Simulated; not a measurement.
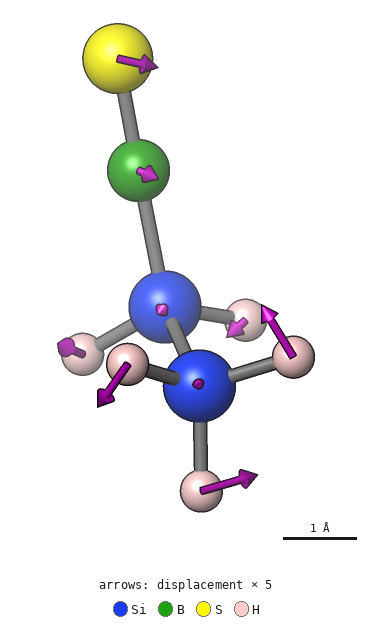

A relaxation of BSi2H5S. The starting structure is drawn; purple arrows show the displacements, magnified 5 times. The two geometries are superimposed by the best rigid fit.

Style: ball-and-stick. Shown from a free direction.

The run was meant to prepare an end point of a later path (hydrogen shift) calculation, from a guessed geometry; whether the relaxed structure still is that end point isn't judged here.

Level of theory: RKS PBE/STO-3G.

Input
```yaml
crystal:
  periodic: [false, false, false]
  atoms:
    - { symbol: Si, position_ang: [0.44393, 1.43766, -0.02723] }
    - { symbol: Si, position_ang: [-0.78615, -0.5302, -0.12443] }
    - { symbol: B, position_ang: [0.26689, -2.1183, 0.23737] }
    - { symbol: S, position_ang: [1.21, -3.37532, 0.54957] }
    - { symbol: H, position_ang: [1.67845, 1.34123, -0.81084] }
    - { symbol: H, position_ang: [0.83805, 1.75851, 1.34672] }
    - { symbol: H, position_ang: [-0.30474, 2.58464, -0.54225] }
    - { symbol: H, position_ang: [-1.91787, -0.45274, 0.81828] }
    - { symbol: H, position_ang: [-1.42856, -0.64548, -1.4472] }
basis:
  gaussian: { orbitals: STO-3G }
hamiltonian:
  xc: pbe
relax:
  f_tol: 0.02
  max_steps: 50
```

Run as
```bash
dft run input.yaml --threads 1 --pin off --max-ram 2048MiB --backend cpu --events-out ev --progress --plain --runs-dir out
```

Q: Atoms of which element are displaced furthest, and by how much?

A: Hydrogen: up to 0.18 Å, against 0.12 Å for sulfur.

Q: What did the optimiser do to the structure, and how much energy did it gain?

A: The largest move after the best rigid fit is that of H7, 0.18 Å. By element the largest moves are H 0.18 Å, S 0.12 Å, B 0.07 Å, Si 0.04 Å. Among the contacts that change: Si1–Si2 2.323 → 2.260 Å, B3–S4 1.602 → 1.581 Å, Si2–H9 1.475 → 1.459 Å, Si2–B3 1.940 → 1.924 Å. Bond angles that change, for instance: Si2–B3–S4 176.7° → 179.4°, H8–Si2–H9 104.1° → 106.5°. Over 8 geometry steps the energy falls by 6.32 kJ/mol. The largest force component goes from 0.86 to 0.016 eV/Å.

Limits of the set-up: STO-3G is a minimal basis, so the numbers are rough.

The PBE/STO-3G relaxation behind this (9 atoms in its input) took 14 s (wall time) on one thread of Arm Neoverse V2. The host was shared, so the time is rough. The program was a development build.
